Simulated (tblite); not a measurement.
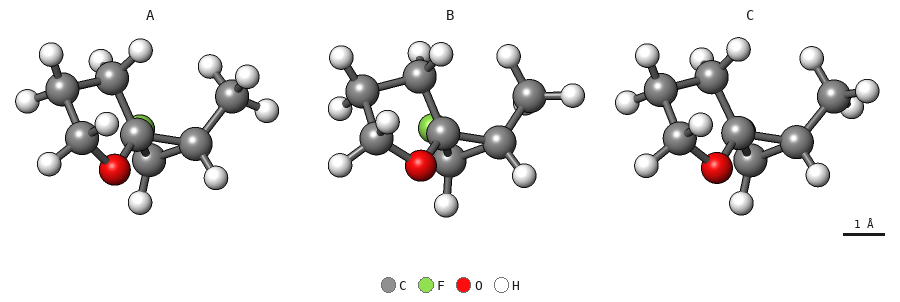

3 geometries from one relaxation of C₇H₁₁FO, in shuffled order. The picture is a ball-and-stick view, seen at a tilt.

Level of theory: GFN2-xTB geometry optimisation, gas phase (tblite). 

Q: Order the frames from highest to lowest energy.

A: B, C, A. They are steps 0, 64, 124, at +13.5 kcal/mol, +1.10 kcal/mol relative to the last. The energy falls by 13.5 kcal/mol in 124 geometry steps. The atom that moves furthest after the best rigid fit is an H atom (1.27 Å). By element the largest moves are H 1.27 Å, F 0.34 Å, C 0.29 Å, O 0.29 Å. Among the contacts that change: C–H 1.130 → 1.083 Å, C–O 1.366 → 1.411 Å, C–O 1.391 → 1.416 Å, C–H 1.114 → 1.092 Å. Among the angles between lasting bonds that change: C–C–C 110.9° → 120.5°, F–C–H 119.1° → 110.7°, C–C–H 113.2° → 120.7°. Groups turn about C–C by about 55°, C–C by about 25°, C–O by about 20°. The run took 0.71 s on 1 thread of Arm Neoverse V2, with other jobs on the host.
